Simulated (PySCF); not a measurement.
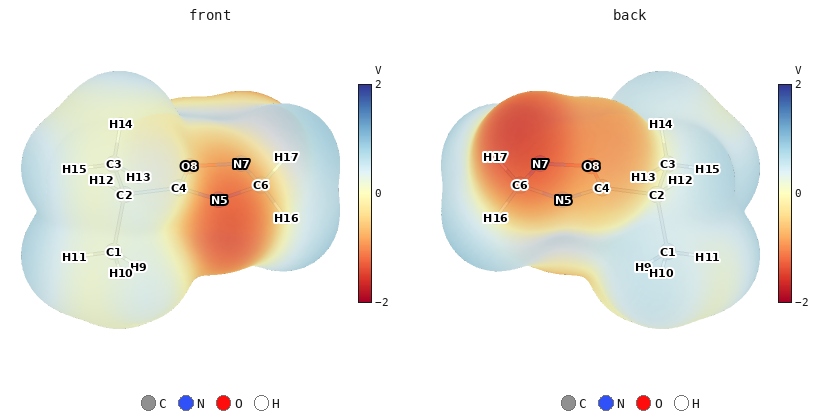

The picture shows: C5H9N2O (doublet). The electrostatic potential painted on the density surface at 0.001 e/bohr³, seen from the front and from behind; the colour scale runs from red (negative) to blue (positive).

Geometry: GFN2-xTB.

These are results of PySCF 2.14.0, density-fitted response routines, UKS B3LYP, pcH-1 on C H N O, non-relativistic, mean-field spin-orbit, GIAO, not measurements.

| atom | x (Å) | y (Å) | z (Å) |
| --- | --- | --- | --- |
| C | -1.3298 | 0.3023 | 1.3962 |
| C | -0.8653 | -0.5130 | 0.1885 |
| C | -1.6268 | -0.1046 | -1.0735 |
| C | 0.5913 | -0.2945 | -0.0229 |
| N | 1.1858 | 0.8030 | -0.2753 |
| C | 2.5736 | 0.4609 | -0.3863 |
| N | 2.6865 | -0.9466 | -0.1692 |
| O | 1.4217 | -1.3672 | 0.0530 |
| H | -1.1362 | 1.3574 | 1.2234 |
| H | -0.8020 | -0.0059 | 2.2956 |
| H | -2.3958 | 0.1577 | 1.5516 |
| H | -1.0134 | -1.5800 | 0.3822 |
| H | -1.4386 | 0.9428 | -1.2935 |
| H | -1.3094 | -0.7013 | -1.9253 |
| H | -2.6936 | -0.2506 | -0.9256 |
| H | 3.1761 | 1.0176 | 0.3484 |
| H | 2.9691 | 0.7341 | -1.3771 |

### Which sites attract a positive test charge, and which a negative one?

A positive charge is drawn to the negative regions and a negative charge to the positive ones. The most negative region (about −1.5 V) lies over N7, the most positive (about +0.7 V) over H16 and H17. N7 is a likely acceptor of a hydrogen bond.

The PySCF run behind this (17 atoms in its input) took 1.7 min on one thread of AMD EPYC, with a peak memory of 0.96 GiB. The host was shared with other jobs.
